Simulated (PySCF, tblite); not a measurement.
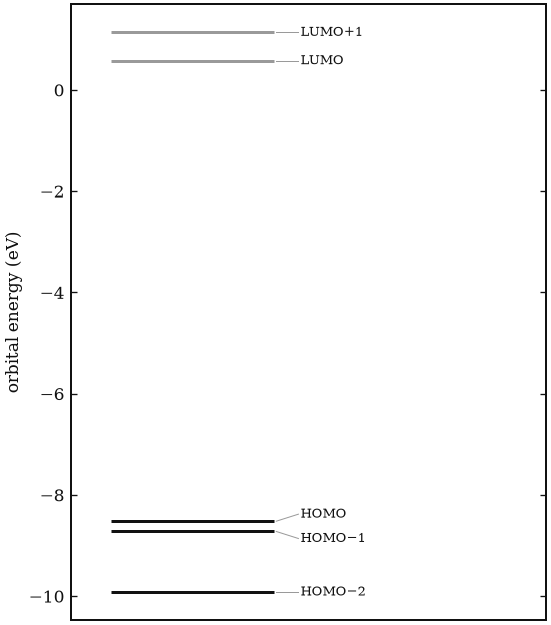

Kohn-Sham orbital energies near the frontier, CAM-B3LYP/def2-SVPD in PySCF 2.14.0, at a GFN2-xTB geometry (a minimum by its frequencies), isolated molecule; empty levels in grey, levels within 0.03 eV side by side.

### Which molecule has this level scheme?
A. C₆H₉ClSi, SMILES C=C=C1CCC[Si@@H]1Cl
B. CH₆B₃ClS, SMILES BSBCBCl
C. C₄H₇BF₂O, SMILES C=C(C)B(F)OCF

A. HOMO −8.52 eV, LUMO 0.58 eV, separation 9.10 eV.

Known limits of this run: the tight-binding geometry is rougher than a DFT one and adds to the error; one conformer of a flexible molecule; empty levels above zero depend strongly on the basis.

Hardware: 6 runs behind this (inputs of 12 to 17 atoms), on one thread of various Arm Neoverse and Intel Xeon processors.
